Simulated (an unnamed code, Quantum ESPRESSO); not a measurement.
# Band edges of In2Se2, 1 layer under strain, part 2 of 2

Aim: band edges, gap and stiffness of In2Se2, 1 layer under biaxial strain.

Quantum ESPRESSO 7.5; plane-wave DFT, PBE, GBRV ultrasoft pseudopotentials; geometry by the unnamed code with PAW datasets.

So far: Set-up; Geometry from the unnamed code.

## Step 3: Running the series

Under ESM bc1 levels count from the vacuum, or from the mean of the two vacuum levels where the sheet has a dipole, so band edges at unlike strains can be compared.

Level of this step: plane-wave DFT, PBE, GBRV ultrasoft pseudopotentials (Quantum ESPRESSO 7.5).

File run.py:

```python
import json
import numpy as np
from ase import Atoms
from ase.calculators.espresso import Espresso, EspressoProfile

profile = EspressoProfile(command='mpirun -n 4 pw.x -nk 4', pseudo_dir='../pseudo')
pseudopotentials = {'In': 'in_pbe_v1.4.uspp.F.UPF', 'Se': 'se_pbe_v1.uspp.F.UPF'}
system = {'ecutwfc': 40, 'ecutrho': 200, 'occupations': 'smearing', 'smearing': 'fd', 'degauss': 0.002}


def calculator(name, kpts, **extra):
    data = dict(control=dict(tprnfor=True, verbosity='high', disk_io='none'),
                system=system | extra,
                electrons=dict(conv_thr=1e-09, mixing_beta=0.4, mixing_mode='plain',
                               electron_maxstep=100))
    return Espresso(profile=profile, directory=name, pseudopotentials=pseudopotentials, kpts=kpts, input_data=data)


def centre(atoms):
    z = atoms.positions[:, 2]
    atoms.positions[:, 2] -= (z.max() + z.min()) / 2  # ESM wants the slab about z = 0
    return atoms

sheet = Atoms(
    ['Se', 'In', 'In', 'Se'],
    scaled_positions=[
        [0.3333333333, 0.6666666667, 0.3665501302],
        [0.0000000000, 0.0000000000, 0.4298423168],
        [0.0000000000, 0.0000000000, 0.5701575740],
        [0.3333333333, 0.6666666667, 0.6334499790]],
    cell=[
        [4.086352888356, 0.000000000000, 0.000000000000],
        [-2.043176444178, 3.538885410144, 0.000000000000],
        [0.000000000000, 0.000000000000, 20.142909464100]],
    pbc=True)

rows = []
for strain in [-0.03, -0.015, 0.0, 0.015, 0.03]:
    atoms = sheet.copy()
    atoms.set_cell(sheet.cell.array * [[1 + strain], [1 + strain], [1]], scale_atoms=True)
    atoms = centre(atoms)
    atoms.calc = calculator(f's{strain:+.3f}', (12, 12, 1), assume_isolated='esm', esm_bc='bc1', nbnd=23)
    energy = atoms.get_potential_energy()
    levels = np.array([atoms.calc.get_eigenvalues(kpt=i) for i in range(len(atoms.calc.get_ibz_k_points()))])
    top, bottom = levels[:, 18].max(), levels[:, 19].min()
    direct = (levels[:, 19] - levels[:, 18]).min()
    rows.append([strain, energy, top, bottom, direct])
    print(f'strain {strain:+.3f}: E = {energy:.5f} eV, valence top {top:.3f}, conduction bottom {bottom:.3f}, '
          f'gap {bottom - top:.3f}, least direct gap {direct:.3f} eV')

x, energy, top, bottom, direct = np.array(rows).T
area = np.linalg.norm(np.cross(*sheet.cell[:2]))
stiffness = np.polyfit(x, energy, 2)[0] / area * 16.0218  # C11 + C12, heights clamped
print(f'valence and conduction edges move by {np.polyfit(x, top, 1)[0]:.2f} and {np.polyfit(x, bottom, 1)[0]:.2f} eV per unit biaxial strain')
print(f'C11 + C12 with clamped heights: {stiffness:.1f} N/m')
json.dump(dict(rows=rows, stiffness=stiffness), open('result.json', 'w'))
```

On the command line:

```sh
$ OMP_NUM_THREADS=1 python run.py
```

Log:

```text
strain -0.030: E = -4820.55346 eV, valence top -5.950, conduction bottom -4.212, gap 1.738, least direct gap 1.827 eV
strain -0.015: E = -4820.61598 eV, valence top -5.940, conduction bottom -4.388, gap 1.552, least direct gap 1.630 eV
strain +0.000: E = -4820.63378 eV, valence top -5.933, conduction bottom -4.556, gap 1.377, least direct gap 1.449 eV
strain +0.015: E = -4820.61251 eV, valence top -5.932, conduction bottom -4.715, gap 1.217, least direct gap 1.285 eV
strain +0.030: E = -4820.55723 eV, valence top -5.935, conduction bottom -4.863, gap 1.072, least direct gap 1.137 eV
valence and conduction edges move by 0.26 and -10.86 eV per unit biaxial strain
C11 + C12 with clamped heights: 96.6 N/m
```

The input that ASE wrote for the first run, and its log:

```
&CONTROL
   verbosity        = 'high'
   tprnfor          = .true.
   disk_io          = 'none'
   pseudo_dir       = '../pseudo'
/
&SYSTEM
   nbnd             = 23
   ecutwfc          = 40
   ecutrho          = 200
   occupations      = 'smearing'
   degauss          = 0.002
   smearing         = 'fd'
   assume_isolated  = 'esm'
   esm_bc           = 'bc1'
   ntyp             = 2
   nat              = 4
   ibrav            = 0
/
&ELECTRONS
   electron_maxstep = 100
   conv_thr         = 1e-09
   mixing_mode      = 'plain'
   mixing_beta      = 0.4
/
&IONS
/
&CELL
/
&FCP
/
&RISM
/
ATOMIC_SPECIES
Se 78.971 se_pbe_v1.uspp.F.UPF
In 114.818 in_pbe_v1.4.uspp.F.UPF

K_POINTS automatic
12 12 1  0 0 0

CELL_PARAMETERS angstrom
3.96376230170532 0.00000000000000 0.00000000000000
-1.98188115085266 3.43271884783968 0.00000000000000
0.00000000000000 0.00000000000000 20.14290946410000

ATOMIC_POSITIONS angstrom
Se -0.0000000002 2.2884792320 -2.6880697452  
In 0.0000000000 0.0000000000 -1.4131809607  
In 0.0000000000 0.0000000000 1.4131765615  
Se -0.0000000002 2.2884792320 2.6880697452
```

```text
Program PWSCF v.7.5 starts
[citation notice left out]

     Parallel version (MPI & OpenMP), running on       4 processor cores
     Number of MPI processes:                 4
     Threads/MPI process:                     1

     MPI processes distributed on     1 nodes
[... 1 line left out ...]

Warning: card &CELL ignored
Warning: card &FCP ignored
Warning: card &RISM ignored

     Current dimensions of program PWSCF are:
     Max number of different atomic species (ntypx) = 10
     Max number of k-points (npk) =  40000
     Max angular momentum in pseudopotentials (lmaxx) =  4
     Message from routine setup:
     using ibrav=0 with symmetry is DISCOURAGED, use correct ibrav instead

     K-points division:     npool     =       4
     Subspace diagonalization in iterative solution of the eigenvalue problem:
     a serial algorithm will be used

     G-vector sticks info
     --------------------
     sticks:   dense  smooth     PW     G-vecs:    dense   smooth      PW
     Sum         769     613    187                88335    62997   10169

     Using Slab Decomposition

     bravais-lattice index     =            0
     lattice parameter (alat)  =       7.4904  a.u.
     unit-cell volume          =    1849.5439 (a.u.)^3
     number of atoms/cell      =            4
     number of atomic types    =            2
     number of electrons       =        38.00
     number of Kohn-Sham states=           23
     kinetic-energy cutoff     =      40.0000  Ry
     charge density cutoff     =     200.0000  Ry
     scf convergence threshold =      1.0E-09
     mixing beta               =       0.4000
     number of iterations used =            8  plain     mixing
     Exchange-correlation=  SLA  PW   PBX  PBC
                           (   1   4   3   4   0   0   0)

     Effective Screening Medium Method
     =================================
     Boundary Conditions: Vacuum-Slab-Vacuum
     total charge in unit cell        =   0.0000
     grid points for fit at edges     =        4

[... 10 lines left out ...]
     PseudoPot. # 1 for Se read from file:
     ../pseudo/se_pbe_v1.uspp.F.UPF
     Pseudo is Ultrasoft + core correction, Zval =  6.0
     Generated by new atomic code, or converted to UPF format
     Using radial grid of  877 points,  6 beta functions with:
                l(1) =   0
                l(2) =   0
                l(3) =   1
                l(4) =   1
                l(5) =   2
                l(6) =   2
     Q(r) pseudized with  8 coefficients,  rinner =    1.300   1.300   1.300
                                                       1.300   1.300

     PseudoPot. # 2 for In read from file:
     ../pseudo/in_pbe_v1.4.uspp.F.UPF
     Pseudo is Ultrasoft + core correction, Zval = 13.0
     Generated by new atomic code, or converted to UPF format
     Using radial grid of  889 points,  6 beta functions with:
                l(1) =   0
[... 739 lines left out ...]
     estimated scf accuracy    <          6.6E-10 Ry
     smearing contrib. (-TS)   =      -0.00000000 Ry
     internal energy E=F+TS    =    -354.30417541 Ry

     The total energy is F=E-TS. E is the sum of the following terms:
     one-electron contribution =    1498.93308737 Ry
     hartree contribution      =    -740.86171977 Ry
     xc contribution           =    -135.04244161 Ry
     ewald contribution        =    -977.33310140 Ry

     convergence has been achieved in  25 iterations

     negative rho (up, down):  3.187E-04 0.000E+00

     Forces acting on atoms (cartesian axes, Ry/au):

     atom    1 type  1   force =     0.00000000   -0.00000000   -0.01782572
     atom    2 type  2   force =     0.00000000    0.00000000    0.01907931
     atom    3 type  2   force =     0.00000000    0.00000000   -0.01907931
     atom    4 type  1   force =     0.00000000    0.00000000    0.01782572
     The non-local contrib.  to forces
     atom    1 type  1   force =    -0.00000000   -0.00000000    0.30188417
     atom    2 type  2   force =     0.00000000    0.00000000   -0.15934390
     atom    3 type  2   force =     0.00000000    0.00000000    0.15934390
     atom    4 type  1   force =     0.00000000   -0.00000000   -0.30188417
     The ionic contribution  to forces
     atom    1 type  1   force =     0.00000000   -0.00000000  -45.17903824
     atom    2 type  2   force =    -0.00000000    0.00000000  -49.64923169
     atom    3 type  2   force =    -0.00000000    0.00000000   49.64920207
     atom    4 type  1   force =     0.00000000   -0.00000000   45.17906785
     The local contribution  to forces
     atom    1 type  1   force =     0.00000000   -0.00000000   44.89267669
     atom    2 type  2   force =     0.00000000    0.00000000   49.83042757
     atom    3 type  2   force =    -0.00000000    0.00000000  -49.82970291
     atom    4 type  1   force =     0.00000000   -0.00000000  -44.89267292
     The core correction contribution to forces
     atom    1 type  1   force =    -0.00000000    0.00000000   -0.03329221
     atom    2 type  2   force =     0.00000000   -0.00000000   -0.00235013
     atom    3 type  2   force =     0.00000000   -0.00000000    0.00240375
     atom    4 type  1   force =    -0.00000000    0.00000000    0.03329221
     The Hubbard contrib.    to forces
     atom    1 type  1   force =     0.00000000    0.00000000    0.00000000
     atom    2 type  2   force =     0.00000000    0.00000000    0.00000000
     atom    3 type  2   force =     0.00000000    0.00000000    0.00000000
     atom    4 type  1   force =     0.00000000    0.00000000    0.00000000
     The SCF correction term to forces
     atom    1 type  1   force =    -0.00000000   -0.00000000   -0.00003944
     atom    2 type  2   force =     0.00000000    0.00000000   -0.00004821
     atom    3 type  2   force =     0.00000000    0.00000000    0.00004821
     atom    4 type  1   force =    -0.00000000   -0.00000000    0.00003944

     Total force =     0.036926     Total SCF correction =     0.000088
     Message from routine punch:
     Nothing written, as per user request (disk_io='none')

[... 1 line left out ...]

[... 1 line left out ...]

[... 1 line left out ...]

[... 3 lines left out ...]

[... 1 line left out ...]

[... 2 lines left out ...]

[... 1 line left out ...]

[... 1 line left out ...]

=------------------------------------------------------------------------------=
   JOB DONE.
=------------------------------------------------------------------------------=
```

This step gave:

- biaxial stiffness: 96.61 N/m

The band edge from the vacuum level by biaxial strain:

```tsv
biaxial strain (%)	valence top (eV)	conduction bottom (eV)
-3.00	-5.95	-4.21
-1.50	-5.94	-4.39
0.00	-5.93	-4.56
1.50	-5.93	-4.71
3.00	-5.94	-4.86
```

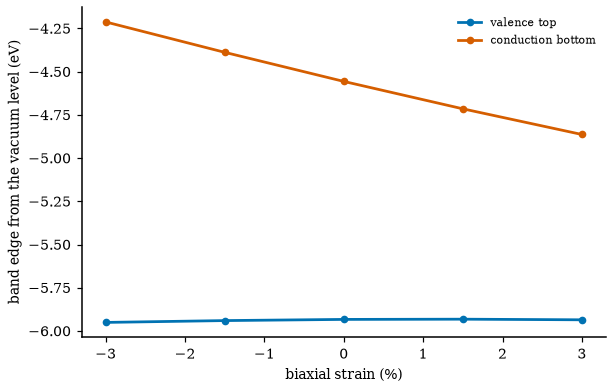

Band edge from the vacuum level, plotted against biaxial strain.

Gap against biaxial strain:

```tsv
biaxial strain (%)	on the mesh (eV)	least direct (eV)
-3.00	1.74	1.83
-1.50	1.55	1.63
0.00	1.38	1.45
1.50	1.22	1.28
3.00	1.07	1.14
```

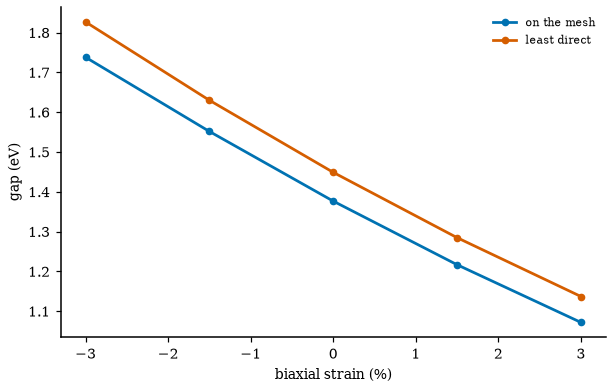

Gap, plotted against biaxial strain.

The energy over the lowest by biaxial strain:

```tsv
biaxial strain (%)	energy over the lowest (meV)
-3.00	80.3
-1.50	17.8
0.00	0
1.50	21.3
3.00	76.5
```

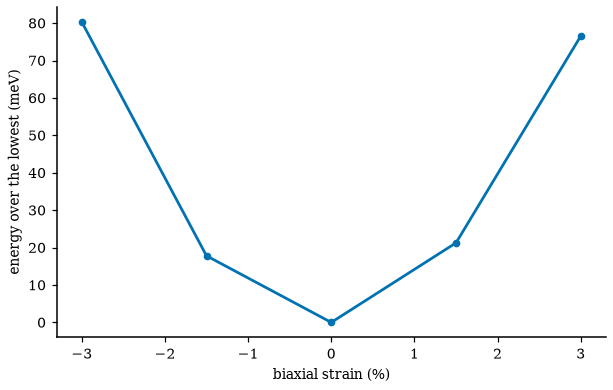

Energy over the lowest, plotted against biaxial strain.

## Step 4: Running the series: RPBE, GBRV ultrasoft

Level of this step: plane-wave DFT, RPBE, GBRV ultrasoft pseudopotentials made under PBE (Quantum ESPRESSO 7.5). input_dft overrides the functional of the files.

run.py, as its differences from the input of step 3:

```diff
@@ -7,3 +7,3 @@
 pseudopotentials = {'In': 'in_pbe_v1.4.uspp.F.UPF', 'Se': 'se_pbe_v1.uspp.F.UPF'}
-system = {'ecutwfc': 40, 'ecutrho': 200, 'occupations': 'smearing', 'smearing': 'fd', 'degauss': 0.002}
+system = {'ecutwfc': 40, 'ecutrho': 200, 'input_dft': 'rpbe', 'occupations': 'smearing', 'smearing': 'fd', 'degauss': 0.002}
```

On the command line:

```sh
$ OMP_NUM_THREADS=1 python run.py
```

Log:

```text
strain -0.030: E = -4824.47393 eV, valence top -5.873, conduction bottom -4.052, gap 1.821, least direct gap 1.903 eV
strain -0.015: E = -4824.57397 eV, valence top -5.864, conduction bottom -4.231, gap 1.633, least direct gap 1.705 eV
strain +0.000: E = -4824.62815 eV, valence top -5.859, conduction bottom -4.401, gap 1.457, least direct gap 1.523 eV
strain +0.015: E = -4824.64211 eV, valence top -5.859, conduction bottom -4.563, gap 1.296, least direct gap 1.357 eV
strain +0.030: E = -4824.62095 eV, valence top -5.864, conduction bottom -4.715, gap 1.149, least direct gap 1.207 eV
valence and conduction edges move by 0.14 and -11.06 eV per unit biaxial strain
C11 + C12 with clamped heights: 99.4 N/m
```

Numbers from this step:

```
biaxial stiffness : 99.40 N/m
```

Band edge from the vacuum level against biaxial strain:

```tsv
biaxial strain (%)	valence top (eV)	conduction bottom (eV)
-3.00	-5.87	-4.05
-1.50	-5.86	-4.23
0.00	-5.86	-4.40
1.50	-5.86	-4.56
3.00	-5.86	-4.72
```

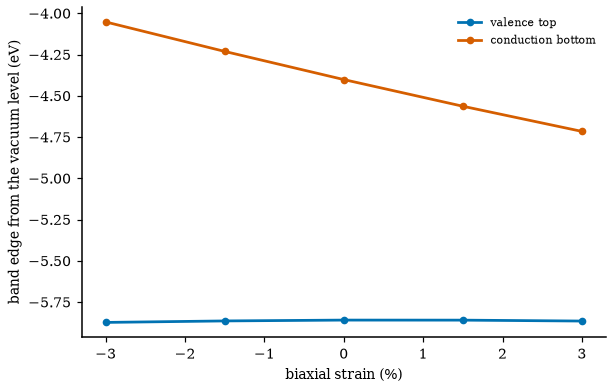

Band edge from the vacuum level against biaxial strain.

Gap against biaxial strain:

```tsv
biaxial strain (%)	on the mesh (eV)	least direct (eV)
-3.00	1.82	1.90
-1.50	1.63	1.71
0.00	1.46	1.52
1.50	1.30	1.36
3.00	1.15	1.21
```

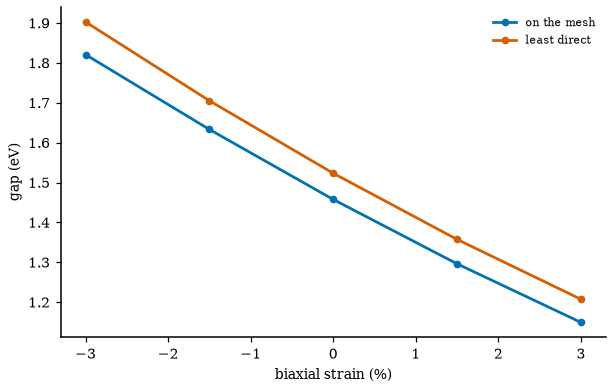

Gap against biaxial strain.

The energy over the lowest by biaxial strain:

```tsv
biaxial strain (%)	energy over the lowest (meV)
-3.00	168
-1.50	68.1
0.00	14.0
1.50	0
3.00	21.2
```

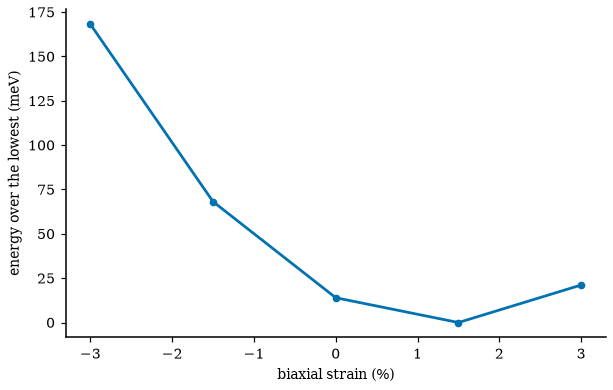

Energy over the lowest, plotted against biaxial strain.

## Step 5: The script, with ecutwcf = 40

One more run, with a changed input.

Level of this step: plane-wave DFT, PBE, GBRV ultrasoft pseudopotentials (Quantum ESPRESSO 7.5).

run.py, as its differences from the input of step 3:

```diff
@@ -7,3 +7,3 @@
 pseudopotentials = {'In': 'in_pbe_v1.4.uspp.F.UPF', 'Se': 'se_pbe_v1.uspp.F.UPF'}
-system = {'ecutwfc': 40, 'ecutrho': 200, 'occupations': 'smearing', 'smearing': 'fd', 'degauss': 0.002}
+system = {'ecutwfc': 40, 'ecutrho': 200, 'occupations': 'smearing', 'smearing': 'fd', 'degauss': 0.002, 'ecutwcf': 40}
 
@@ -14,3 +14,3 @@
                 electrons=dict(conv_thr=1e-09, mixing_beta=0.4, mixing_mode='plain',
-                               electron_maxstep=100))
+                               electron_maxstep=60))
     return Espresso(profile=profile, directory=name, pseudopotentials=pseudopotentials, kpts=kpts, input_data=data)
@@ -37,3 +37,3 @@
 rows = []
-for strain in [-0.03, -0.015, 0.0, 0.015, 0.03]:
+for strain in [-0.03, -0.015, 0.0]:
     atoms = sheet.copy()
```

On the command line:

```sh
$ OMP_NUM_THREADS=1 python run.py
```

Log:

```text
subprocess.CalledProcessError: the calculator's command failed
```

The input that ASE wrote for the run that failed, and its log:

```
&CONTROL
   verbosity        = 'high'
   tprnfor          = .true.
   disk_io          = 'none'
   pseudo_dir       = '../pseudo'
/
&SYSTEM
   nbnd             = 23
   ecutwfc          = 40
   ecutrho          = 200
   occupations      = 'smearing'
   degauss          = 0.002
   smearing         = 'fd'
   assume_isolated  = 'esm'
   esm_bc           = 'bc1'
   ecutwcf          = 40
   ntyp             = 2
   nat              = 4
   ibrav            = 0
/
&ELECTRONS
   electron_maxstep = 60
   conv_thr         = 1e-09
   mixing_mode      = 'plain'
   mixing_beta      = 0.4
/
&IONS
/
&CELL
/
&FCP
/
&RISM
/
ATOMIC_SPECIES
Se 78.971 se_pbe_v1.uspp.F.UPF
In 114.818 in_pbe_v1.4.uspp.F.UPF

K_POINTS automatic
12 12 1  0 0 0

CELL_PARAMETERS angstrom
3.96376230170532 0.00000000000000 0.00000000000000
-1.98188115085266 3.43271884783968 0.00000000000000
0.00000000000000 0.00000000000000 20.14290946410000

ATOMIC_POSITIONS angstrom
Se -0.0000000002 2.2884792320 -2.6880697452  
In 0.0000000000 0.0000000000 -1.4131809607  
In 0.0000000000 0.0000000000 1.4131765615  
Se -0.0000000002 2.2884792320 2.6880697452
```

```text
Program PWSCF v.7.5 starts
[citation notice left out]

     Parallel version (MPI & OpenMP), running on       4 processor cores
     Number of MPI processes:                 4
     Threads/MPI process:                     1

     MPI processes distributed on     1 nodes
[... 1 line left out ...]

 %%%%%%%%%%%%%%%%%%%%%%%%%%%%%%%%%%%%%%%%%%%%%%%%%%%%%%%%%%%%%%%%%%%%%%%%%%%%%%
     Error in routine  read_namelists (1):
      bad line in namelist &system: "   ecutwcf          = 40" (error could be in the previous line)
 %%%%%%%%%%%%%%%%%%%%%%%%%%%%%%%%%%%%%%%%%%%%%%%%%%%%%%%%%%%%%%%%%%%%%%%%%%%%%%

     stopping ...
```

The program refused the input before any cycle.

A key was misspelt on purpose.

The namelist reader stops at a key that the namelist doesn't hold; the line has to be put right or, where the proper key already stands in the input, deleted.

## Step 6: A check by hand

Under equal strain ε in the plane, E = A (C11 + C12) ε². From the points at ±1.5 %: d²E/dε² = (17.80 + 21.27 − 2 × 0.00) meV / 0.015² = 174 eV, and 174/(2 × 14.461 Å²) × 16.02 = 96 N/m.

## Step 7: Results

| Quantity | Value |
| --- | --- |
| C11 + C12, heights clamped, PBE, GBRV ultrasoft | 97 N/m |
| gap on the mesh at zero strain, PBE, GBRV ultrasoft | 1.38 eV |
| valence top below the vacuum at zero strain, PBE, GBRV ultrasoft | 5.93 eV |
| shift of the valence top per unit biaxial strain, PBE, GBRV ultrasoft | 0.3 eV |
| shift of the conduction bottom per unit biaxial strain, PBE, GBRV ultrasoft | -10.9 eV |
| C11 + C12, heights clamped, RPBE, GBRV ultrasoft (made under PBE) | 99 N/m |
| gap on the mesh at zero strain, RPBE, GBRV ultrasoft (made under PBE) | 1.46 eV |
| valence top below the vacuum at zero strain, RPBE, GBRV ultrasoft (made under PBE) | 5.86 eV |
| shift of the valence top per unit biaxial strain, RPBE, GBRV ultrasoft (made under PBE) | 0.1 eV |
| shift of the conduction bottom per unit biaxial strain, RPBE, GBRV ultrasoft (made under PBE) | -11.1 eV |

**Reading.** The sheet's biaxial stiffness comes to 97 N/m and its gap at zero strain to 1.38 eV (PBE, GBRV ultrasoft). From −3 % to +3 % the gap on the mesh goes from 1.74 to 1.07 eV; it is indirect at every strain. Heights are clamped under strain, which makes a sheet with several atomic planes too stiff. Zero strain is the PBE cell; under RPBE the energy is lowest near +1.3 %, so its stiffness is taken away from its own minimum. Semilocal gaps are too small. Spin-orbit coupling is left out; depending on the atoms that carry the levels of interest, it can split and shift them by tens to hundreds of meV.

[Logs are printed without paths, hosts, clocks, repeated set-up lines and the standing remarks that a program may print on its own settings, such as how far it seeks lower states.]

[Hosts, paths, dates, database ids (printed as entryN), source tags and the programs' standing remarks are cut or masked in the printed files.]

[Maps of the electrostatic potential energy from the unnamed code leave out the sawtooth potential of an applied field or a dipole correction, so their vacuum need not be flat; planar profiles and work functions include it.]
